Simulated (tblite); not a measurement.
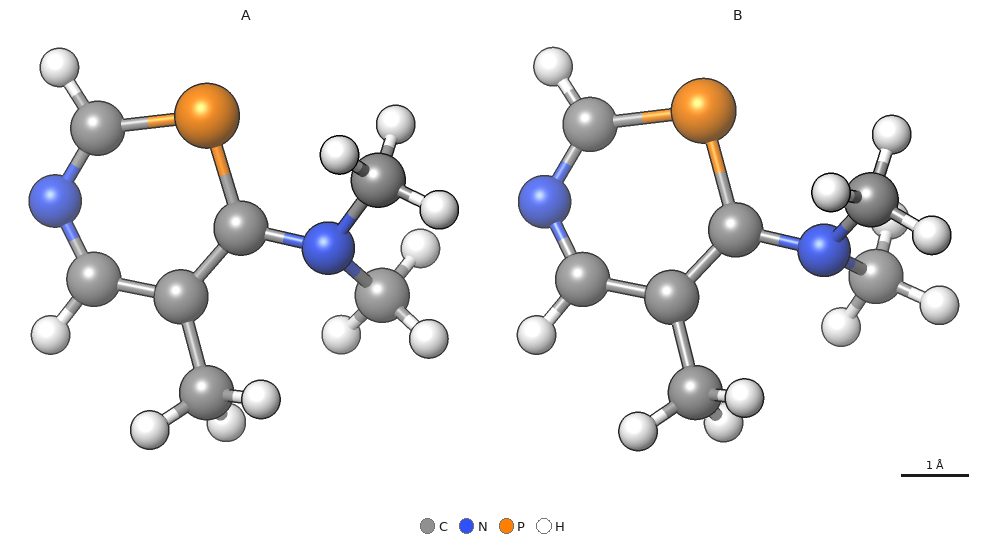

Two geometries of C$_{7}$H$_{11}$N$_{2}$P, drawn at one scale. One is the start of a relaxation, the other its converged end. Style: ball-and-stick. Shown at a tilt.

The calculation used tblite, GFN2-xTB geometry optimisation, gas phase. 

Q: Which one is relaxed?

A: Structure A is the relaxed one. Over 101 geometry steps the energy falls by 51.4 kJ/mol. The atom that moves furthest after the best rigid fit is an H atom (0.78 Å). By element the largest moves are H 0.78 Å, C 0.42 Å, P 0.30 Å, N 0.12 Å. Near-neighbour distances that change, for instance: C–P 1.867 → 1.771 Å, C–P 1.821 → 1.738 Å, C–N 1.352 → 1.309 Å, C–C 1.417 → 1.389 Å. Among the angles between lasting bonds that change: C–N–C 116.2° → 111.9°, C–N–C 114.8° → 118.8°, P–C–H 119.2° → 116.1°. Among other motions, torsion angles change about C–N by about 25°, C–N by about 25°.
